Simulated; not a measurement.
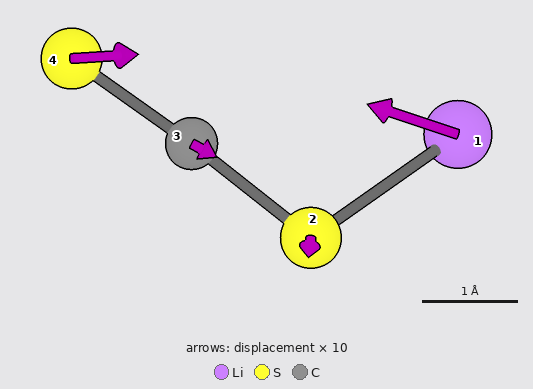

This is a relaxation of LiCS2 (charge +1). The starting structure is drawn; purple arrows show the displacements, 10 times their true length. The two geometries are superimposed by the best rigid fit.

A ball-and-stick model, seen at a tilt.

Computed with an electronic-structure code, RKS PBE0-D4/def2-TZVP.

Input file:
```yaml
crystal:
  periodic: [false, false, false]
  atoms:
    - {symbol: Li, position_ang: [0.036675, -0.063857, -2.385410]}
    - {symbol: S, position_ang: [-0.738238, -0.910149, -0.258663]}
    - {symbol: C, position_ang: [0.011800, 0.049702, 0.780987]}
    - {symbol: S, position_ang: [0.689763, 0.924203, 1.863086]}
basis:
  gaussian: {orbitals: def2-TZVP}
total_charge: 1
hamiltonian: {xc: pbe0, dispersion: d4}
relax: {f_tol: 0.005, max_steps: 200}
```

Launched with:
```bash
dft run in.yaml --threads 2 --pin off --events-out ev --progress --plain --max-ram 5222MiB
```

What did the optimiser do to the structure, and how much energy did it gain?

The largest move after the best rigid fit is that of Li1, 0.11 Å. Largest moves by element: Li 0.11 Å, S 0.08 Å, C 0.03 Å. Among the contacts that change: Li1–S2 2.417 → 2.376 Å, C3–S4 1.548 → 1.524 Å, S2–C3 1.601 → 1.582 Å. Bond angles that change, for instance: Li1–S2–C3 102.2° → 98.6°. After 5 geometry steps the energy has fallen by 0.031 eV. Largest force component: 1 eV/Å at the start, 0.00089 eV/Å at the end. Cost: 11 s on 2 threads of Arm Neoverse V2, with other jobs on the host.
